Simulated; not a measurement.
# Calculations on H

### Relaxation

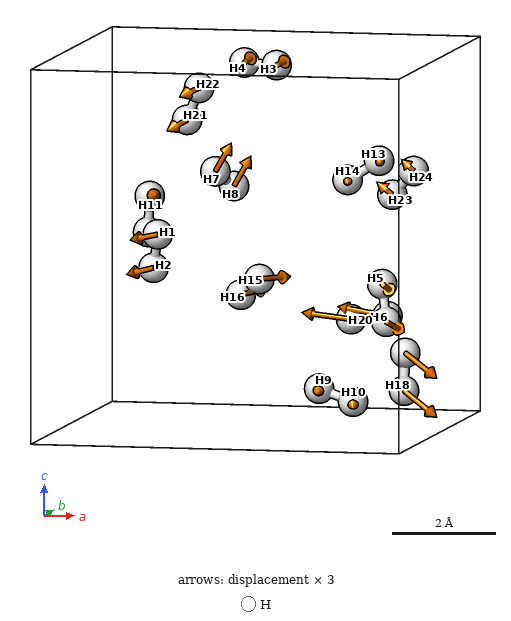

A relaxation of an amorphous cell of composition H. The starting structure is drawn; orange arrows show the displacements, 3 times their true length.

The picture is a ball-and-stick view of the cell of the calculation, seen slightly off an axis.

The cell holds 12 H2. The run prepares the start of a later molecular dynamics calculation, from a guessed geometry.

All numbers below come from DFT PBE, scalar-relativistic, plane waves, PAW. Set-up: plane-wave cutoff 420 eV; k-point mesh 1 × 1 × 1; occupations fermi dirac; smearing width 0.02 eV; no spin polarisation; atoms relaxed in a fixed cell; force threshold 0.3 eV/Å; at most 15 steps.

Q: What did the optimiser do to the structure, and how much energy did it gain?

A: An H atom moves most: 0.36 Å roughly along [−3 1 0]. The cell stays as it was. Among the contacts that change: H–H 0.737 → 0.748 Å. Over 2 geometry steps the energy falls by 38.6 meV per atom. Largest force component: 0.67 eV/Å at the start, 0.15 eV/Å at the end. The run took 1.2 s on 1 thread of AMD EPYC 9R45 96-Core Processor (Zen 5) (shared host), peak memory 0.38 GiB.

Limits of the set-up: the program's low-accuracy preset was used; the periodic images lie only 7.3 Å apart, so the values are limited by the cell's size.

### Dynamics

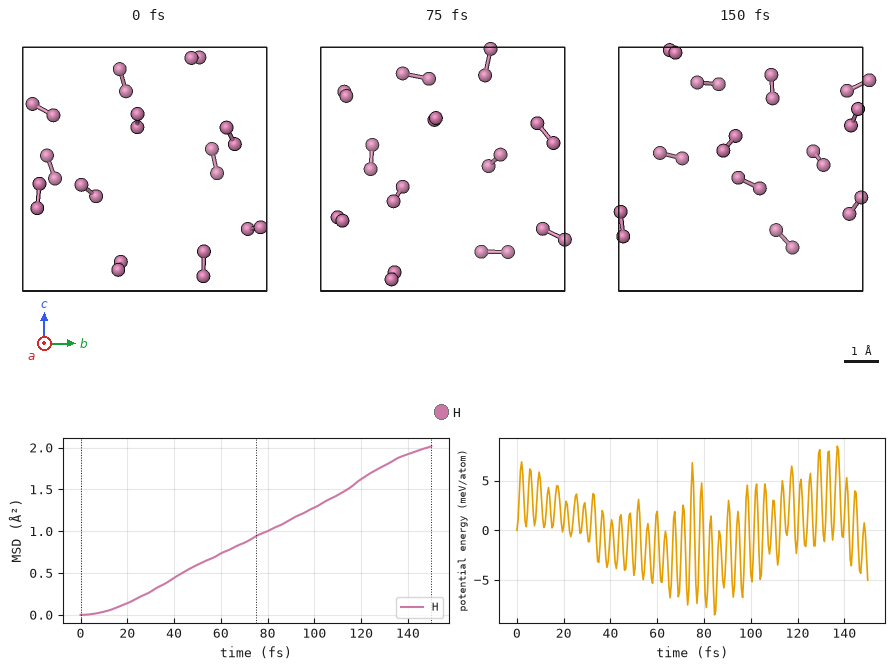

First-principles dynamics of a periodic cell with 12 H2 at 0.101 g/cm³, 150 fs long. Frames and the history of the run. Style: ball-and-stick. Shown: the simulation cell, along the a axis. Atoms that leave the cell re-enter on the other side.

Computed with an electronic-structure code, DFT PBE, scalar-relativistic, plane waves, PAW. Run with plane-wave cutoff 420 eV; k-point mesh 1 × 1 × 1; Fermi-Dirac smearing 0.02 eV; low-accuracy preset; Langevin thermostat (NVT); set temperature 250 K; time step 0.5 fs; friction 0.02 per fs.

Input
```yaml
accuracy: low
crystal:
  lattice:
    - [7.34342, 0.0, 0.0]
    - [0.0, 7.34342, 0.0]
    - [0.0, 0.0, 7.34342]
  atoms:
    - { symbol: H, position: [0.29823031, 0.09465438, 0.5520348] }
    - { symbol: H, position: [0.28028636, 0.12778256, 0.45773352] }
    - { symbol: H, position: [0.52868898, 0.68737432, 0.9527664] }
    - { symbol: H, position: [0.43173994, 0.72021713, 0.95479727] }
    - { symbol: H, position: [0.95153534, 0.06395198, 0.43608308] }
    - { symbol: H, position: [0.97061847, 0.05478636, 0.33591673] }
    - { symbol: H, position: [0.50888448, 0.03565899, 0.76391969] }
    - { symbol: H, position: [0.54145834, 0.12098034, 0.7172704] }
    - { symbol: H, position: [0.69359666, 0.3977965, 0.11600199] }
    - { symbol: H, position: [0.7901204, 0.38732936, 0.08290616] }
    - { symbol: H, position: [0.15824245, 0.77163122, 0.57919584] }
    - { symbol: H, position: [0.14922016, 0.79289359, 0.47961901] }
    - { symbol: H, position: [0.84489563, 0.46648107, 0.72300659] }
    - { symbol: H, position: [0.75793303, 0.46559368, 0.66840484] }
    - { symbol: H, position: [0.59830558, 0.23614004, 0.4319308] }
    - { symbol: H, position: [0.53026808, 0.29636269, 0.3848827] }
    - { symbol: H, position: [0.88319553, 0.73902593, 0.15859689] }
    - { symbol: H, position: [0.88167407, 0.73645787, 0.05678452] }
    - { symbol: H, position: [0.70814856, 0.97164571, 0.25764772] }
    - { symbol: H, position: [0.62138541, 0.91904965, 0.25066277] }
    - { symbol: H, position: [0.31300059, 0.41904616, 0.81573765] }
    - { symbol: H, position: [0.35175668, 0.39345726, 0.90689476] }
    - { symbol: H, position: [0.77568854, 0.86579935, 0.5989659] }
    - { symbol: H, position: [0.84444382, 0.83182167, 0.66679965] }
basis:
  ecutwfc: 420.0
kpoints:
  mp_grid: { grid: [1, 1, 1] }
hamiltonian:
  xc: pbe
scf:
  occupations: { method: fermi_dirac, width: 0.02 }
  lower_state_search: "off"
md:
  timestep: 0.5
  n_steps: 300
  ensemble: nvt_langevin
  temperature: 250.0
  initial_velocities: maxwell_boltzmann
  seed: 742093
  friction: 0.02
```

Launched with:
```bash
dft run input.yaml --threads 1 --pin off --max-ram 3072MiB --backend cpu --events-out ev --progress --plain --runs-dir out
```

Question: What do the frames and curves show?

Answer: The mean temperature in the second half is 243 K (standard deviation 38 K). The potential energy in the second half lies on average 0.3 meV per atom above the first frame. In the second half of the run the atoms are, in the root-mean-square, this far from where they began (common drift taken out): H 1.22 Å. The molecules turn and drift from their places.

Limits of the set-up: the program's low-accuracy preset was used; the periodic images lie only 7.3 Å apart, so the values are limited by the cell's size.

The run took 79 s on 1 thread of AMD EPYC 9R45 96-Core Processor (Zen 5) (shared host), peak memory 0.39 GiB.

### Dynamics

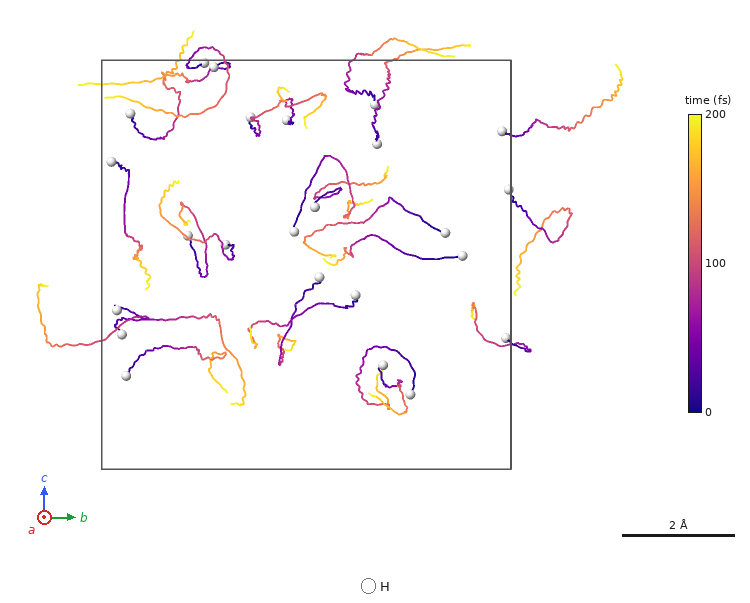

Molecular dynamics of a periodic cell with 12 H2 at 0.101 g/cm³, 200 fs long. It starts from the last geometry of an earlier run, with fresh velocities. Lines trace each atom's path, coloured by time; spheres stand at the starting positions. Seen along the a axis in the simulation cell.

Method: DFT PBE, scalar-relativistic, plane waves, PAW. Settings: plane-wave cutoff 420 eV; k-point mesh 1 × 1 × 1; Fermi-Dirac smearing 0.02 eV; low-accuracy preset; Langevin thermostat (NVT); set temperature 250 K; time step 0.5 fs; friction 0.02 per fs.

What do the traces tell about the motion?

Answer. In the second half of the run the atoms are, in the root-mean-square, this far from where they began (common drift taken out): H 1.73 Å. The molecules turn and drift from their places.

Limits of the set-up: the program's low-accuracy preset was used; the periodic images lie only 7.3 Å apart, so the values are limited by the cell's size.

